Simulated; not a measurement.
System: Cd2SnS4.

Input file:

```
crystal:
  lattice:
    - [6.9513383168, 0.0, 0.0]
    - [0.0, 6.9513383168, 0.0]
    - [0.0, 0.0, 3.0395857059]
  atoms:
    - { symbol: Cd, position: [0.5, 0.0, 0.5] }
    - { symbol: Cd, position: [0.0, 0.5, 0.5] }
    - { symbol: Sn, position: [0.0, 0.0, 0.0] }
    - { symbol: S, position: [0.2572135533, 0.7427864467, 0.0] }
    - { symbol: S, position: [0.2572135533, 0.2572135533, 0.0] }
    - { symbol: S, position: [0.7427864467, 0.7427864467, 0.0] }
    - { symbol: S, position: [0.7427864467, 0.2572135533, 0.0] }
kpoints:
  mp_grid: { grid: [4, 4, 8] }
hamiltonian:
  xc: r2scan
  dispersion: rvv10
scf:
  occupations: { method: fermi_dirac, width: 0.03 }
relax:
  f_tol: 0.01
  cell: {}
  max_steps: 120
output:
  write_density: true
  write_potential: true
  elf: true
  volumetric_format: npy
```

Command:

```sh
dft run input.yaml --threads 4 --pin off --max-ram 4608MiB --backend cpu --events-out ev --progress --plain --runs-dir out
```

Below, planes, directions and counts refer to the conventional cell (a = 6.73 Å, b = 6.73 Å, c = 3.48 Å, α = 90.00°, β = 90.00°, γ = 90.00°).

The fields are those of the run's last geometry, not of the input's.

Space group P4/mmm; a cell that goes back to a database of computed crystals (as listed there, or changed since), not necessarily the ambient phase; started from the K2PdCl4-123 prototype, which need not be the ambient phase.

Method: DFT, r2SCAN+rVV10, plane waves, PAW.

**What can the converged valence pseudo-density and electron localisation function tell about the bonding?**

Sn–S (2.42 Å): ρ is about 0.57 e/Å³ halfway; the ELF peaks at about 0.85 in the valence shell of S, 0.8 Å from its nucleus, and is about 0.55 at the midpoint.
Cd–S (2.95 Å): ρ is about 0.19 e/Å³ halfway; the ELF peaks at about 0.90 in the valence shell of S, 0.8 Å from its nucleus, and drops to about 0.10 between the two atoms.

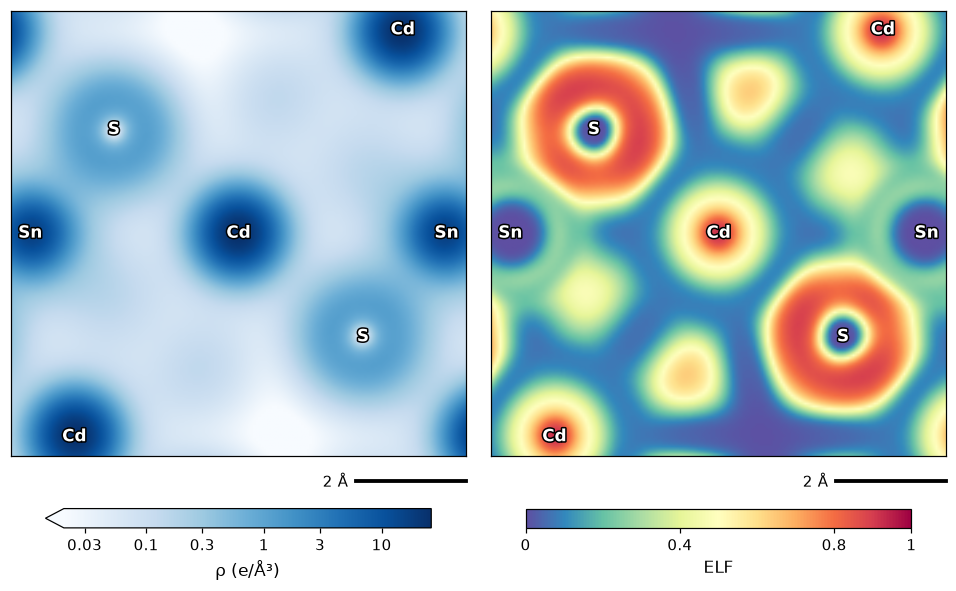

Computed valence pseudo-density and electron localisation function on the (111) plane of the conventional cell, in this order. 

The density is the valence pseudo-density of a PAW calculation; it isn't the true density close to the nuclei.

The r2SCAN+rVV10 relaxation behind this (7 atoms in its input) needed 92 s (wall time) on 4 threads of Arm Neoverse V2, with a peak memory of 1.1 GiB. The host was shared with other jobs. The program was a development build.
